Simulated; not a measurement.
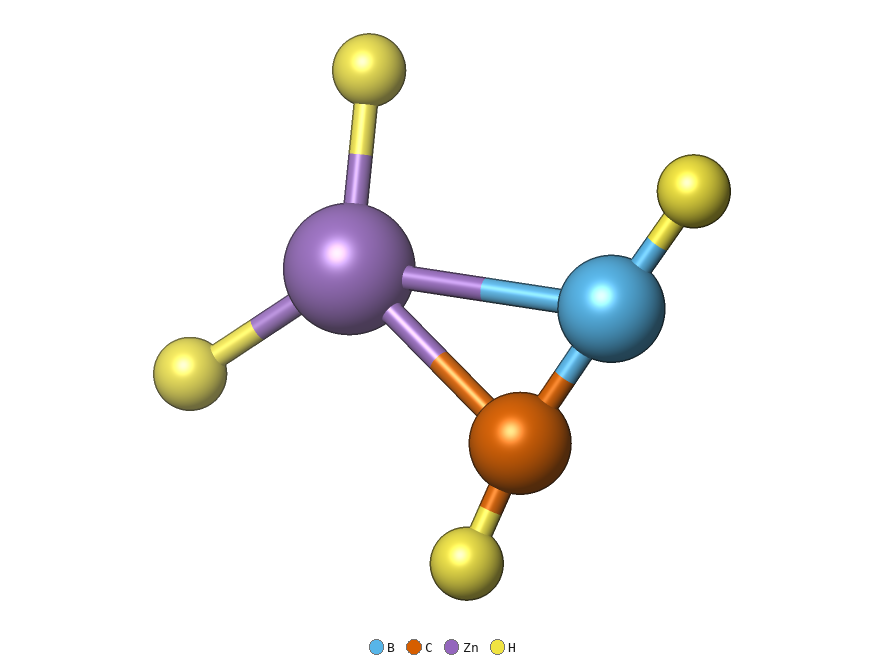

Charge −1, singlet. The geometry was computed by an optimisation with PBE0-D4/def2-TZVPD. No frequency run is at hand to confirm it as a minimum. Level of theory: RKS B3LYP-D4/def2-TZVPPD.

### Estimate the dispersion correction.

−24.6 kJ/mol.

The B3LYP-D4/def2-TZVPPD run behind this (7 atoms in its input) took 5.5 s on 2 threads of Intel Xeon Platinum 8259CL. The host was shared, and the program was a development build.
